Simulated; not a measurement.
# Dielectric response of BN (110) films, part 3 of 4

Aim: the electronic and static ε of zincblende BN (110) from films of several thicknesses in a field.

Plane-wave DFT, r2SCAN, built-in PAW.

So far. Step 8 (Relaxing in the field, 10 atoms, field -0.05 V/Å): The dipole is -0.0164 e·Å, and the gap on the mesh 2.815 eV. Step 9 (Response with the atoms relaxed, 10 atoms, units 5): The induced dipole is that of a conductor 6.41 Å thick.

## (10) Relaxation, 16 atoms, units 8

This step: plane-wave DFT, r2SCAN, built-in PAW.

System of this step: BN (110), 8 units. The cell holds 16 atoms: 8 B and 8 N. Its edges and angles: a = 2.556 Å, b = 3.615 Å, c = 26.947 Å, α = 90.0°, β = 90.0°, γ = 90.0°. It derives from BN (zincblende BN). Vacuum lies along c.

The next thickness, treated alike, so that differences show the interior and the faces cancel.

input.yaml

```yaml
crystal:
  lattice:
    - [2.55619101, 0.0, 0.0]
    - [0.0, 3.615, 0.0]
    - [0.0, 0.0, 26.946668549]
  atoms:
    - { symbol: B, position: [0.5, 0.5, 0.3339930494] }
    - { symbol: "N", position: [0.0, 0.75, 0.3339930494] }
    - { symbol: B, position: [0.0, 0.0, 0.3814236067] }
    - { symbol: "N", position: [0.5, 0.25, 0.3814236067] }
    - { symbol: B, position: [0.5, 0.5, 0.428854164] }
    - { symbol: "N", position: [0.0, 0.75, 0.428854164] }
    - { symbol: B, position: [0.0, 0.0, 0.4762847213] }
    - { symbol: "N", position: [0.5, 0.25, 0.4762847213] }
    - { symbol: B, position: [0.5, 0.5, 0.5237152787] }
    - { symbol: "N", position: [0.0, 0.75, 0.5237152787] }
    - { symbol: B, position: [0.0, 0.0, 0.571145836] }
    - { symbol: "N", position: [0.5, 0.25, 0.571145836] }
    - { symbol: B, position: [0.5, 0.5, 0.6185763933] }
    - { symbol: "N", position: [0.0, 0.75, 0.6185763933] }
    - { symbol: B, position: [0.0, 0.0, 0.6660069506] }
    - { symbol: "N", position: [0.5, 0.25, 0.6660069506] }
kpoints:
  mp_grid: { grid: [10, 8, 1] }
hamiltonian:
  xc: r2scan
scf:
  occupations: { method: fixed }
  convergence: { dr2_threshold: 1.0e-09 }
efield:
  axis: 3
  dipole_correction: true
  ramp_position: 0.97
  ramp_width: 0.06
relax:
  f_tol: 0.003
  max_steps: 100
output:
  write_potential: true
  write_density: true
  volumetric_format: npy
```

Command:

```sh
dft run input.yaml --threads 4 --pin off --max-ram 12288MiB --backend cpu --events-out ev --progress --plain --runs-dir out
```

Numbers of over 12 decimals in the logs are rounded to 6 here.

What it wrote:

```text
[...]
Crystal: 16 atoms, lattice volume = 249.004 Å³
Basis set: ecut = 500 eV, 6335 PW (Γ), exchange–correlation on 80×108×800 points (64 copies of the dense FFT grid, shifted against one another)
Bands: 48, of which v1, the nominal top of the filled ones, is band 32 counted from 1 (31 counted from 0)
Symmetry: 2 space group operations
[...]
- { symbol: B, position: [-1.1473690139586548e-18, -0.00259164, 0.570513] }
    - { symbol: N, position: [0.5, 0.246322, 0.570922] }
    - { symbol: B, position: [0.5, 0.498310, 0.620529] }
    - { symbol: N, position: [-2.308424194240913e-19, 0.740915, 0.619598] }
    - { symbol: B, position: [-2.3149631541810655e-18, 0.046819, 0.657748] }
    - { symbol: N, position: [0.5, 0.229911, 0.665567] }
[key lines of the parts left out:]
SCF converged after 3 iterations
Free energy (F): -4348.619072 eV
Fermi energy:    -0.016428 eV
Dipole field:    D = 0.000000 V/Å  (p = 0.000000 e·Å, saw-weighted, corrected)
Work function:   Φ+ = 6.8604 eV   Φ− = 6.8604 eV
```

The job ended after 2.4 min (4 threads of Arm Neoverse V1, shared host; peak memory 1.3 GiB; 9.6 min of CPU time).

Relaxation path:

| step | energy less that of the first step (eV) | largest force component (eV/Å) |
| --- | --- | --- |
| 1 | 0.0000 | 5.3202 |
| 2 | -1.8547 | 2.5713 |
| 3 | -2.0597 | 1.1475 |
| 4 | -2.2776 | 0.3567 |
| 5 | -2.2908 | 0.0482 |
| 6 | -2.2888 | 0.1857 |
| 7 | -2.2910 | 0.0017 |

Relaxation step 6 was tried and not accepted.

Forces are held to the 2 operations that the run works with; a distortion that breaks them can't arise in this run.

The atoms that moved most (Å):

```csv
atom,dx,dy,dz,length
B1,0.000,0.169,0.223,0.280
B15,0.000,0.169,-0.223,0.280
N16,0.000,-0.073,-0.012,0.074
N2,0.000,-0.073,0.012,0.074
B3,0.000,-0.006,-0.053,0.053
B13,0.000,-0.006,0.053,0.053
N14,0.000,-0.033,0.028,0.043
N4,0.000,-0.033,-0.028,0.043
```

Final coordinates:

```xyz
16
Lattice="2.5562 0.0000 0.0000 0.0000 3.6150 0.0000 0.0000 0.0000 26.9467" Properties=species:S:1:pos:R:3
B     1.2781    1.9768    9.2226
N     0.0000    2.6386    9.0119
B     0.0000   -0.0061   10.2255
N     1.2781    0.8709   10.2506
B     1.2781    1.7981   11.5732
N     0.0000    2.6980   11.5622
B     0.0000   -0.0174   12.8311
N     1.2781    0.8861   12.8324
B     1.2781    1.7901   14.1156
N     0.0000    2.6936   14.1143
B     0.0000   -0.0094   15.3734
N     1.2781    0.8905   15.3844
B     1.2781    1.8014   16.7212
N     0.0000    2.6784   16.6961
B     0.0000    0.1693   17.7241
N     1.2781    0.8311   17.9348
```

The relaxation took 7 steps and lowered the energy by 2.3 eV; the largest force on the free atoms ends at 0.0017 eV/Å.

The gap is 3.07 eV, with the valence edge 6.86 eV and the conduction edge 3.79 eV under the upper vacuum level.

## (11) Single point on the relaxed film, 16 atoms, units 8

The next thickness, treated alike, so that differences show the interior and the faces cancel.

input.yaml

```yaml
crystal:
  lattice:
    - [2.55619101, 0.0, 0.0]
    - [0.0, 3.615, 0.0]
    - [0.0, 0.0, 26.946668549]
  atoms:
    - { symbol: B, position: [0.5, 0.5468194794, 0.3422520439] }
    - { symbol: "N", position: [0.0, 0.7299113877, 0.3344331128] }
    - { symbol: B, position: [0.0, -0.0016895483, 0.3794709601] }
    - { symbol: "N", position: [0.5, 0.2409153634, 0.3804021064] }
    - { symbol: B, position: [0.5, 0.4974083623, 0.4294868352] }
    - { symbol: "N", position: [0.0, 0.7463216224, 0.4290784295] }
    - { symbol: B, position: [0.0, -0.0048146842, 0.4761669886] }
    - { symbol: "N", position: [0.5, 0.2451280323, 0.4762138656] }
    - { symbol: B, position: [0.5, 0.4951853152, 0.5238330113] }
    - { symbol: "N", position: [0.0, 0.7451280311, 0.5237861345] }
    - { symbol: B, position: [0.0, -0.0025916397, 0.5705131646] }
    - { symbol: "N", position: [0.5, 0.24632162, 0.5709215707] }
    - { symbol: B, position: [0.5, 0.4983104463, 0.6205290396] }
    - { symbol: "N", position: [0.0, 0.7409153579, 0.6195978939] }
    - { symbol: B, position: [0.0, 0.0468194732, 0.657747956] }
    - { symbol: "N", position: [0.5, 0.2299113809, 0.6655668872] }
kpoints:
  mp_grid: { grid: [10, 8, 1] }
hamiltonian:
  xc: r2scan
scf:
  occupations: { method: fixed }
  convergence: { dr2_threshold: 1.0e-09 }
efield:
  axis: 3
  dipole_correction: true
  ramp_position: 0.97
  ramp_width: 0.06
output:
  eigenvalues: true
  write_potential: true
  write_density: true
  volumetric_format: npy
  elf: true
```

What it wrote:

```text
[...]
Crystal: 16 atoms, lattice volume = 249.004 Å³
Basis set: ecut = 500 eV, 6335 PW (Γ), exchange–correlation on 80×108×800 points (64 copies of the dense FFT grid, shifted against one another)
Bands: 48, of which v1, the nominal top of the filled ones, is band 32 counted from 1 (31 counted from 0)
Symmetry: 2 space group operations
[...]
k-point 1: bands = [... 28 lower, -1.1331, -0.8057, -0.2182, -0.1135, 5.1648, 5.6759, 6.1809, 6.6161, ... 12 higher]
  k-point 2: bands = [... 28 lower, -1.6302, -1.5307, -0.3724, -0.1851, 5.3440, 5.5726, 6.4122, 7.1373, ... 12 higher]
  k-point 29: bands = [... 28 lower, -2.6562, -2.6562, -0.2091, -0.2091, 4.7052, 4.7052, 9.5502, 9.5502, ... 12 higher]
[key lines of the parts left out:]
SCF converged after 11 iterations
Free energy (F): -4348.619072 eV
Fermi energy:    -0.016426 eV
Dipole field:    D = -0.000000 V/Å  (p = -0.000000 e·Å, saw-weighted, corrected)
Work function:   Φ+ = 6.8604 eV   Φ− = 6.8604 eV
```

Wall time 35 s (4 threads); peak memory 1.3 GiB; 2.3 min of CPU time.

The gap is 3.07 eV, with the valence edge 6.86 eV and the conduction edge 3.79 eV under the upper vacuum level.

## (12) Atoms held, 16 atoms, units 8, field 0.05 V/Å

input.yaml: that of step 11 with these lines changed.

```diff
@@ -28,3 +28,3 @@
   occupations: { method: fixed }
-  convergence: { dr2_threshold: 1.0e-09 }
+  convergence: { dr2_threshold: 1.0e-10 }
 efield:
@@ -34,4 +34,4 @@
   ramp_width: 0.06
+  amplitude: 0.05
 output:
-  eigenvalues: true
   write_potential: true
@@ -39,2 +39 @@
   volumetric_format: npy
-  elf: true
```

What it wrote:

```text
[...]
Crystal: 16 atoms, lattice volume = 249.004 Å³
Basis set: ecut = 500 eV, 6335 PW (Γ), exchange–correlation on 80×108×800 points (64 copies of the dense FFT grid, shifted against one another)
Bands: 48, of which v1, the nominal top of the filled ones, is band 32 counted from 1 (31 counted from 0)
Symmetry: 2 space group operations
k-points: 30 of 80 (time reversal used)
[...]
k-point 0: bands = [... 28 lower, -0.9249, -0.5132, -0.2534, -0.0111, 5.0541, 5.6999, 6.1450, 6.4462, ... 12 higher]
  k-point 1: bands = [... 28 lower, -1.1332, -0.8048, -0.2293, -0.1022, 5.1629, 5.6730, 6.1720, 6.6102, ... 12 higher]
  k-point 2: bands = [... 28 lower, -1.6299, -1.5292, -0.3802, -0.1773, 5.3360, 5.5789, 6.4085, 7.1218, ... 12 higher]
  k-point 29: bands = [... 28 lower, -2.6727, -2.6387, -0.2538, -0.1643, 4.6577, 4.7525, 9.5268, 9.5732, ... 12 higher]
[key lines of the parts left out:]
SCF converged after 12 iterations
Free energy (F): -4348.619628 eV
Fermi energy:    -0.011120 eV
Dipole field:    D = 0.016172 V/Å  (p = 0.022254 e·Å, saw-weighted, corrected)
```

Wall time 36 s (4 threads); peak memory 1.3 GiB; 2.3 min of CPU time.

The dipole is 0.0223 e·Å, and the gap on the mesh 3.021 eV.

## (13) Atoms held, 16 atoms, units 8, field -0.05 V/Å

input.yaml: that of step 12 with these lines changed.

```diff
@@ -34,3 +34,3 @@
   ramp_width: 0.06
-  amplitude: 0.05
+  amplitude: -0.05
 output:
```

What it wrote:

```text
[...]
Crystal: 16 atoms, lattice volume = 249.004 Å³
Basis set: ecut = 500 eV, 6335 PW (Γ), exchange–correlation on 80×108×800 points (64 copies of the dense FFT grid, shifted against one another)
Bands: 48, of which v1, the nominal top of the filled ones, is band 32 counted from 1 (31 counted from 0)
Symmetry: 2 space group operations
k-points: 30 of 80 (time reversal used)
[...]
k-point 0: bands = [... 28 lower, -0.9249, -0.5132, -0.2534, -0.0111, 5.0541, 5.6999, 6.1450, 6.4462, ... 12 higher]
  k-point 1: bands = [... 28 lower, -1.1332, -0.8048, -0.2293, -0.1022, 5.1629, 5.6730, 6.1720, 6.6102, ... 12 higher]
  k-point 2: bands = [... 28 lower, -1.6299, -1.5292, -0.3802, -0.1773, 5.3360, 5.5789, 6.4085, 7.1218, ... 12 higher]
  k-point 29: bands = [... 28 lower, -2.6727, -2.6387, -0.2538, -0.1643, 4.6577, 4.7525, 9.5268, 9.5732, ... 12 higher]
[key lines of the parts left out:]
SCF converged after 12 iterations
Free energy (F): -4348.619628 eV
Fermi energy:    -0.011120 eV
Dipole field:    D = -0.016172 V/Å  (p = -0.022254 e·Å, saw-weighted, corrected)
```

Run time: 36 s. Hardware: 4 threads; peak memory 1.3 GiB.

The dipole is -0.0223 e·Å, and the gap on the mesh 3.021 eV.

## (14) Response with the atoms held, 16 atoms, units 8

This step: plane-wave DFT, r2SCAN, built-in PAW; response to a field along the normal, atoms held.

Local field over the applied field, running mean. From the potentials at -0.05 and 0.05 V/Å; running mean over 1.278 Å, taken twice. The local field over applied field by z:

```csv
z (Å),local field over applied field
5,0.999
6,0.991
7,0.921
8,0.628
9,0.262
10,0.183
11,0.209
12,0.210
13,0.218
14,0.217
15,0.210
16,0.208
17,0.182
18,0.276
19,0.650
20,0.928
21,0.993
22,0.999
```

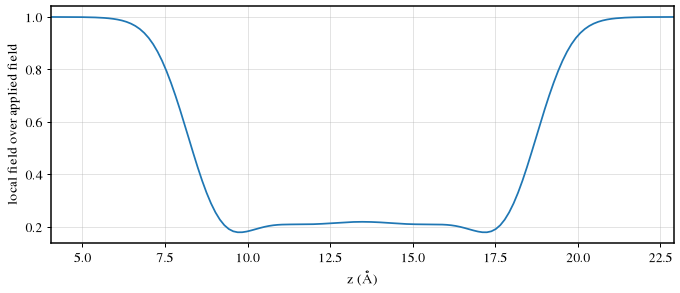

Local field over applied field, plotted against z.

The induced dipole is that of a conductor 8.72 Å thick.

## (15) Relaxation, 24 atoms, units 12

This step: plane-wave DFT, r2SCAN, built-in PAW.

System of this step: BN (110), 12 units. The cell holds 24 atoms: 12 B and 12 N. Cell: a = 2.556 Å, b = 3.615 Å, c = 32.059 Å, α = 90.0°, β = 90.0°, γ = 90.0°. It derives from BN (zincblende BN). Vacuum lies along c.

The next thickness, treated alike, so that differences show the interior and the faces cancel.

input.yaml

```yaml
crystal:
  lattice:
    - [2.55619101, 0.0, 0.0]
    - [0.0, 3.615, 0.0]
    - [0.0, 0.0, 32.0590505769]
  atoms:
    - { symbol: B, position: [0.5, 0.5, 0.2807319567] }
    - { symbol: "N", position: [0.0, 0.75, 0.2807319567] }
    - { symbol: B, position: [0.0, 0.0, 0.3205988737] }
    - { symbol: "N", position: [0.5, 0.25, 0.3205988737] }
    - { symbol: B, position: [0.5, 0.5, 0.3604657907] }
    - { symbol: "N", position: [0.0, 0.75, 0.3604657907] }
    - { symbol: B, position: [0.0, 0.0, 0.4003327076] }
    - { symbol: "N", position: [0.5, 0.25, 0.4003327076] }
    - { symbol: B, position: [0.5, 0.5, 0.4401996246] }
    - { symbol: "N", position: [0.0, 0.75, 0.4401996246] }
    - { symbol: B, position: [0.0, 0.0, 0.4800665415] }
    - { symbol: "N", position: [0.5, 0.25, 0.4800665415] }
    - { symbol: B, position: [0.5, 0.5, 0.5199334585] }
    - { symbol: "N", position: [0.0, 0.75, 0.5199334585] }
    - { symbol: B, position: [0.0, 0.0, 0.5598003754] }
    - { symbol: "N", position: [0.5, 0.25, 0.5598003754] }
    - { symbol: B, position: [0.5, 0.5, 0.5996672924] }
    - { symbol: "N", position: [0.0, 0.75, 0.5996672924] }
    - { symbol: B, position: [0.0, 0.0, 0.6395342093] }
    - { symbol: "N", position: [0.5, 0.25, 0.6395342093] }
    - { symbol: B, position: [0.5, 0.5, 0.6794011263] }
    - { symbol: "N", position: [0.0, 0.75, 0.6794011263] }
    - { symbol: B, position: [0.0, 0.0, 0.7192680433] }
    - { symbol: "N", position: [0.5, 0.25, 0.7192680433] }
kpoints:
  mp_grid: { grid: [10, 8, 1] }
hamiltonian:
  xc: r2scan
scf:
  occupations: { method: fixed }
  convergence: { dr2_threshold: 1.0e-09 }
efield:
  axis: 3
  dipole_correction: true
  ramp_position: 0.97
  ramp_width: 0.06
relax:
  f_tol: 0.003
  max_steps: 100
output:
  write_potential: true
  write_density: true
  volumetric_format: npy
```

What it wrote:

```text
[...]
Crystal: 24 atoms, lattice volume = 296.246 Å³
Basis set: ecut = 500 eV, 7533 PW (Γ), exchange–correlation on 80×108×960 points (64 copies of the dense FFT grid, shifted against one another)
Bands: 72, of which v1, the nominal top of the filled ones, is band 48 counted from 1 (47 counted from 0)
Symmetry: 2 space group operations
[...]
- { symbol: B, position: [0.5, 0.496519, 0.599602] }
    - { symbol: N, position: [0.0, 0.746597, 0.599564] }
    - { symbol: B, position: [0.0, -0.00101469, 0.638866] }
    - { symbol: N, position: [0.5, 0.247909, 0.639220] }
    - { symbol: B, position: [0.5, 0.499800, 0.680896] }
    - { symbol: N, position: [0.0, 0.742452, 0.680113] }
    - { symbol: B, position: [0.0, 0.048353, 0.712188] }
    - { symbol: N, position: [0.5, 0.231440, 0.718764] }
[key lines of the parts left out:]
SCF converged after 2 iterations
Free energy (F): -6524.643990 eV
Fermi energy:    1.753963 eV
Dipole field:    D = -0.000000 V/Å  (p = -0.000000 e·Å, saw-weighted, corrected)
Work function:   Φ+ = 6.9067 eV   Φ− = 6.9067 eV
```

Run time: 4.7 min. Hardware: 4 threads; peak memory 1.8 GiB; 19 min of CPU time.

Step by step:

```
step  energy less that of the first step (eV)  largest force component (eV/Å)
   1                                   0.0000                          5.3215
   2                                  -1.8570                          2.5713
   3                                  -2.0083                          1.1549
   4                                  -2.2703                          0.4415
   5                                  -2.2905                          0.0687
   6                                  -2.2909                          0.0197
   7                                  -2.2909                          0.0030
   8                                  -2.2909                          0.0003
```

The run keeps the 2 symmetry operations that it works with, so distortions that break them were not tested.

The atoms that moved most (Å):

```
atom     dx      dy      dz  length
  B1  0.000   0.175   0.227   0.286
 B23  0.000   0.175  -0.227   0.286
 N24  0.000  -0.067  -0.016   0.069
  N2  0.000  -0.067   0.016   0.069
  B3  0.000  -0.001  -0.048   0.048
 B21  0.000  -0.001   0.048   0.048
 N22  0.000  -0.027   0.023   0.036
  N4  0.000  -0.027  -0.023   0.036
```

Final coordinates:

```xyz
24
Lattice="2.5562 0.0000 0.0000 0.0000 3.6150 0.0000 0.0000 0.0000 32.0591" Properties=species:S:1:pos:R:3
B     1.2781    1.9823    9.2270
N     0.0000    2.6442    9.0162
B     0.0000   -0.0007   10.2302
N     1.2781    0.8765   10.2553
B     1.2781    1.8038   11.5776
N     0.0000    2.7037   11.5663
B     0.0000   -0.0126   12.8364
N     1.2781    0.8914   12.8376
B     1.2781    1.7972   14.1164
N     0.0000    2.7004   14.1166
B     0.0000   -0.0112   15.3915
N     1.2781    0.8925   15.3910
B     1.2781    1.7963   16.6675
N     0.0000    2.7000   16.6681
B     0.0000   -0.0103   17.9426
N     1.2781    0.8929   17.9424
B     1.2781    1.7949   19.2227
N     0.0000    2.6989   19.2214
B     0.0000   -0.0037   20.4814
N     1.2781    0.8962   20.4928
B     1.2781    1.8068   21.8289
N     0.0000    2.6840   21.8038
B     0.0000    0.1748   22.8321
N     1.2781    0.8367   23.0429
```

Running mean over 1.278 Å of the planar mean; the ramp of the sawtooth is left out. Table of electron's electrostatic potential energy less the highest filled level by z:

```csv
z (Å),electron's electrostatic potential energy less the highest filled level (eV)
5.0,6.91
7.5,6.52
10.0,-10.6
12.5,-9.31
15.0,-9.24
17.5,-9.24
20.0,-9.31
22.5,-10.4
25.0,6.82
27.5,6.91
```

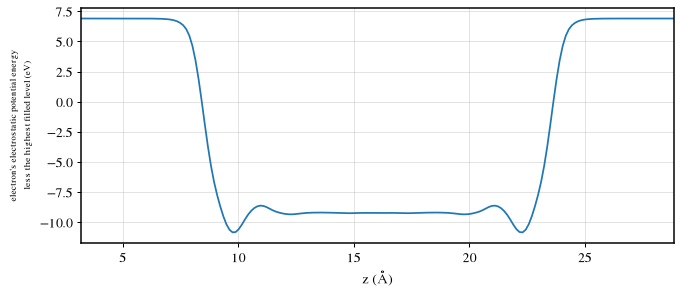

Electron's electrostatic potential energy less the highest filled level, plotted against z.

The relaxation took 8 steps and lowered the energy by 2.3 eV; the largest force on the free atoms ends at 2.9e-4 eV/Å.

The gap is 3.11 eV, with the valence edge 6.91 eV and the conduction edge 3.80 eV under the upper vacuum level.

## (16) The series together

Times are for 4 threads of Arm Neoverse V1, shared host. Results by setting:

```csv
no.,units,gap by band count (eV),"ionisation energy, upper face (eV)","electron affinity, upper face (eV)",time,memory (GiB)
1,5,2.815,6.775,3.959,89 s,0.93
2,8,3.069,6.860,3.791,2.4 min,1.3
3,12,3.111,6.907,3.795,4.7 min,1.8
```

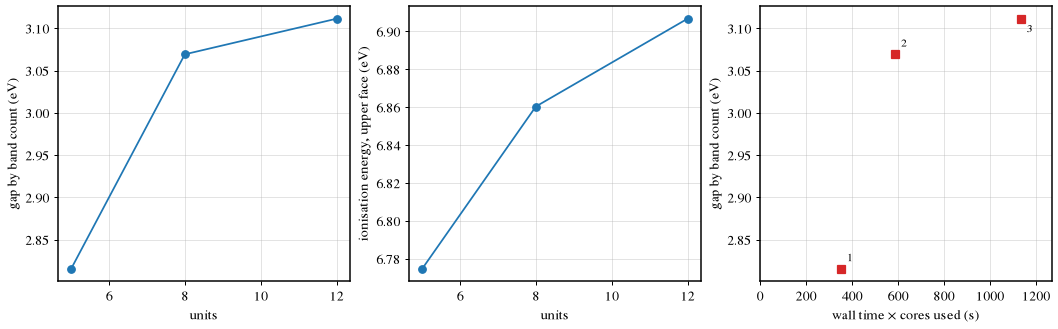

The series as plots; the last panel sets the first result against cost, with the runs numbered as in the table.

The valence density, planar mean (5) oscillates, so the rows of the table below give means over windows of 1 Å about each position, cut where the curve ends. Its maxima inside the range that stand out by 2 % of the span (Å: e/Å³): 9.1: 0.763, 10.1: 0.790, 11.6: 0.762, 13.0: 0.790, 14.0: 0.763. Its minima: 9.6: 0.640, 10.9: 0.547, 12.2: 0.547, 13.5: 0.640.

The runs together. Table of valence density, planar mean by z; means over each step:

```csv
z (Å),5 (e/Å³),8 (e/Å³),12 (e/Å³)
5,5.4e-6,5.2e-6,5.2e-6
6,1.3e-4,1.3e-4,1.3e-4
7,0.00374,0.00373,0.00364
8,0.107,0.105,0.105
9,0.650,0.648,0.647
10,0.723,0.726,0.726
11,0.638,0.632,0.633
12,0.646,0.670,0.670
13,0.727,0.692,0.694
14,0.679,0.697,0.697
15,0.149,0.674,0.671
16,0.00545,0.631,0.657
17,1.9e-4,0.724,0.677
18,7.7e-6,0.629,0.700
19,0,0.0881,0.688
20,0,0.00306,0.665
21,0,1.1e-4,0.638
22,0,4.5e-6,0.727
```

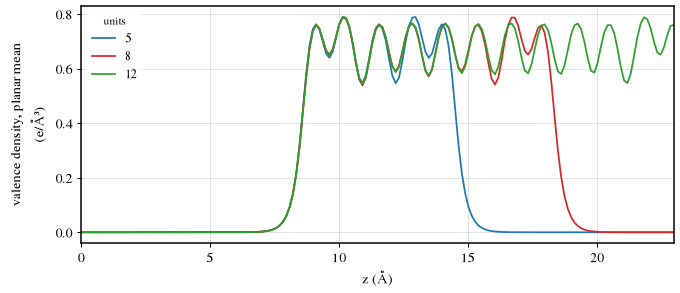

Valence density, planar mean, plotted against z.

(Continued in part 4 of 4.)

[Logs are printed without paths, hosts, clocks, repeated set-up lines and the standing remarks that a program may print on its own settings, such as how far it seeks lower states.]

[Hosts, paths, dates, database ids (printed as entryN), source tags and the programs' standing remarks are cut or masked in the printed files.]

[Maps of the electrostatic potential energy from the program leave out the sawtooth potential of an applied field or a dipole correction, so their vacuum need not be flat; planar profiles and work functions include it.]
